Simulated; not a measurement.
Single-point calculation of SnSe

- system: SnSe (2 atoms in the cell)
- method: DFT, PBE, PAW with the program's default frozen-core files, scalar-relativistic, no spin polarisation

Its volume is 0.68 times that of the source entry. It belongs to a series of runs on one base structure; here: volume scaled by 0.676, to set the pressure.

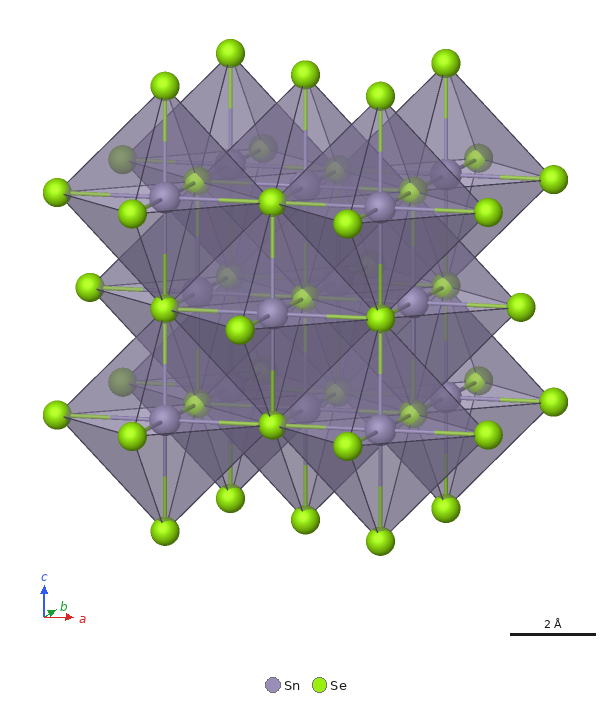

**Figure 1.** The structure as given in the input (polyhedral view of the cell 4 times as large as that of the calculation, set on its symmetry axes, seen slightly off an axis; polyhedra are completed across the faces of the cell). An atom can appear more than once, as a periodic image.

Input file
```yaml
crystal:
  lattice:
    - [0.0, 2.6600291833, 2.6600291833]
    - [2.6600291833, 0.0, 2.6600291833]
    - [2.6600291833, 2.6600291833, 0.0]
  atoms:
    - { symbol: Sn, position: [0.0, 0.0, 0.0] }
    - { symbol: Se, position: [0.5, 0.5, 0.5] }
kpoints:
  mp_grid: { grid: [14, 14, 14] }
scf:
  occupations: { method: fermi_dirac, width: 0.1 }
hamiltonian:
  xc: pbe
  pseudopotentials: { kind: paw }
output:
  forces: true
  stress: true
  eigenvalues: true
```

Machine: 1 thread of Arm Neoverse V2, 112 GiB of memory available, shared host.

Launched with:
```bash
dft run input.yaml --threads 1 --pin off --max-ram 3584MiB --backend cpu --events-out ev --progress --plain --runs-dir out
```

Output
```
Engine: dft, aarch64-unknown-linux-gnu
Pseudopotentials: kind: paw
Pseudopotential: Sn, paw, valence charge 14, recommended cutoff 420 eV (normal), Sn.paw
Pseudopotential: Se, paw, valence charge 16, recommended cutoff 420 eV (normal), Se.paw
Functional definition: PBE
  parameter kappa = 0.804
  parameter beta = 0.06672455060314922
  exchange = pbe_x(kappa = kappa, mu = beta*pi^2/3)
  correlation = pbe_c(beta = beta)
Crystal: 2 atoms, lattice volume = 37.643 Å³
Basis set: ecut = 420 eV, 725 PW (Γ), exchange–correlation on 54×54×54 points (8 copies of the dense FFT grid, shifted against one another)
Bands: 19, of which v1, the nominal top of the filled ones, is band 15 counted from 1 (14 counted from 0)
Symmetry: 48 space group operations
Space group: Fm-3m (ITA 225), of the structure as read, at distance tolerance 3.4e-5 Å
k-points: 104 of 2744
Non-local potential: Sn, projectors of the file, l = 0: 2, l = 1: 2, l = 2: 2, l = 3: 2
Non-local potential: Se, projectors of the file, l = 0: 2, l = 1: 2, l = 2: 3, l = 3: 1
PAW form: soft (Blöchl's): semilocal exchange-correlation on the pseudo side does not see the compensation charge
PAW one-centre angular grid: Sn, 590 points (default); XC on 64 Gauss nodes
PAW one-centre angular grid: Se, 590 points (default); XC on 64 Gauss nodes
Initial density: superposition of atomic densities (neutral atoms: chi_scale 0, normalization atom), corrected by the library's trained network
Initial wavefunctions: pseudopotential atomic-orbital guess
Functional: x = pbe(κ = 0.804, μ = 0.2195149727645171), c = pbe(β = 0.06672455060314922)
SCF iter   1: F=—  HF=-11492.425511 eV  |F-HF|=—  |Δ(HF+E_count)|=         —  Δρ=2.31e-3  dr2=2.10e-3  ethr=1.77e-3  ⟨swp⟩=5.4  Hψ=9431  notcnv=0
preconditioner: auto → Kerker (q_TF=auto, 2.627 Å⁻¹)  [metal: Δε(μ)=0.042 eV  Ē_g=18.946 eV  σ=0.100 eV  W_gap=0.10  n_scr=14 (ndim 8)  ℏωp=27.1 eV  f_vac=0.000  D(μ)=0.34/eV (n_scr^D=0)]
SCF iter   2: F=—  HF=-11492.424291 eV  |F-HF|=—  |Δ(HF+E_count)|=   1.22e-3  Δρ=1.13e-3  dr2=5.02e-4  ethr=7.01e-6  ⟨swp⟩=2.3  Hψ=4239  notcnv=0
SCF iter   3: F=—  HF=-11492.424201 eV  |F-HF|=—  |Δ(HF+E_count)|=   9.04e-5  Δρ=4.48e-4  dr2=1.08e-4  ethr=1.67e-6  ⟨swp⟩=2.6  Hψ=3528  notcnv=0
SCF iter   4: F=—  HF=-11492.424178 eV  |F-HF|=—  |Δ(HF+E_count)|=   2.28e-5  Δρ=1.51e-4  dr2=7.22e-6  ethr=3.60e-7  ⟨swp⟩=2.0  Hψ=2436  notcnv=0
SCF iter   5: F=—  HF=-11492.424176 eV  |F-HF|=—  |Δ(HF+E_count)|=   2.08e-6  Δρ=4.01e-5  dr2=4.16e-7  ethr=2.41e-8  ⟨swp⟩=2.0  Hψ=3540  notcnv=0
SCF iter   6: F=-11492.424176 eV  HF=-11492.424176 eV  |F-HF|=6.46e-9  |Δ(HF+E_count)|=   1.11e-7  Δρ=1.37e-5  dr2=9.30e-8  ethr=3.33e-10  ⟨swp⟩=5.6  Hψ=9414  notcnv=0
SCF 1 converged in 6 iterations: F = -11492.424176 eV  dr2 = 9.30e-8
  greatest PAW one-centre occupation: 1.000 electrons in one spin orbital (limit 2), on the Se atom at site 1 (counted from 0), in its partial waves of l = 2
SCF converged after 6 iterations
Free energy (F): -11492.424176 eV
Harris-Foulkes:  -11492.424176 eV  (|F-HF|=6.46e-9)
Internal energy: -11492.412150 eV  (E = F + TS)
E sigma→0 (E₀):  -11492.418163 eV
Entropy (-TS):   -0.012026 eV (-6.013 meV/atom)
Fermi energy:    15.971841 eV
--- Per-component energies (eV) ---
  E_band       = -311.329799
  E_kinetic    = 316.778641
  E_local      = -2689.860250  (includes V_loc(G=0)·N_el)
  E_nonlocal   = -627.527526
  E_hartree    = 1512.057391
  E_xc         = -493.150768
  E_vxc        = -202.502609  (∫ρ·V_xc dr)
  E_paw        = -6045.415513  (= ΣΔE_a)
  E_vpaw       = -132.330666  (= ΣTr[D̂ρ^β])
  E_aug_tail   = -0.000631  (compensation charges beyond the density's cutoff)
  E_ewald      = -3465.293493
  E_smearing   = -0.012026  (= −TS)
  E_closure    = 0.000000  (closes the sum)
  Σ components = -11492.424176   (vs F -11492.424176, Δ=0.00e0)
--- Forces (eV/Å), atoms counted from 1 ---
  atom   1  Sn    -0.00000000     0.00000000     0.00000000
  atom   2  Se     0.00000000    -0.00000000     0.00000000
  max |Σ_I F_I| component: 2.35e-29 eV/Å
--- Stress (GPa, compression-positive) ---
       43.666144       0.000000       0.000000
        0.000000      43.666144       0.000000
        0.000000       0.000000      43.666144
  P = ⅓ Tr σ = 43.6661 GPa (436.661 kbar)
--- Band table (eV; the first three rows and the last of 104) ---
  k-point 0: bands = ["-33.2516", "-33.2516", "-33.2452", "-33.2452", "-33.2452", "-6.3659", "-6.3659", "-6.3429", "-6.3429", "-6.3429", "-1.5232", "12.1611", "12.1611", "12.1611", "12.1873", "20.8769", "20.8769", "20.8769", "21.3641"]
  k-point 1: bands = ["-33.2516", "-33.2516", "-33.2452", "-33.2452", "-33.2452", "-6.3676", "-6.3676", "-6.3427", "-6.3408", "-6.3408", "-1.4582", "10.8792", "12.1707", "12.1707", "13.3742", "20.1839", "20.5609", "20.5609", "21.2650"]
  k-point 2: bands = ["-33.2516", "-33.2516", "-33.2452", "-33.2451", "-33.2451", "-6.3732", "-6.3732", "-6.3424", "-6.3341", "-6.3341", "-1.2661", "9.5577", "12.2021", "12.2021", "14.3778", "19.3524", "19.5944", "19.5944", "21.4225"]
  k-point 103: bands = ["-33.2517", "-33.2512", "-33.2450", "-33.2447", "-33.2441", "-6.5086", "-6.3685", "-6.3359", "-6.3111", "-6.2652", "1.3868", "7.1558", "7.9051", "8.4948", "14.6424", "17.8668", "19.7239", "21.2224", "24.5291"]
```

Summary

```csv
quantity,value
outcome,converged
space group (tolerance 0.01 Å),Fm-3m (225)
electrons treated,30
free energy,−11492.4242 eV
Fermi energy,15.972 eV
pressure,43.67 GPa
largest force (length of the vector),under 0.001 eV/Å
wall time,3.7 s
peak memory,0.35 GiB
```

Notes

The cell is under a pressure of 44 GPa at this level, so it is not at its equilibrium volume.
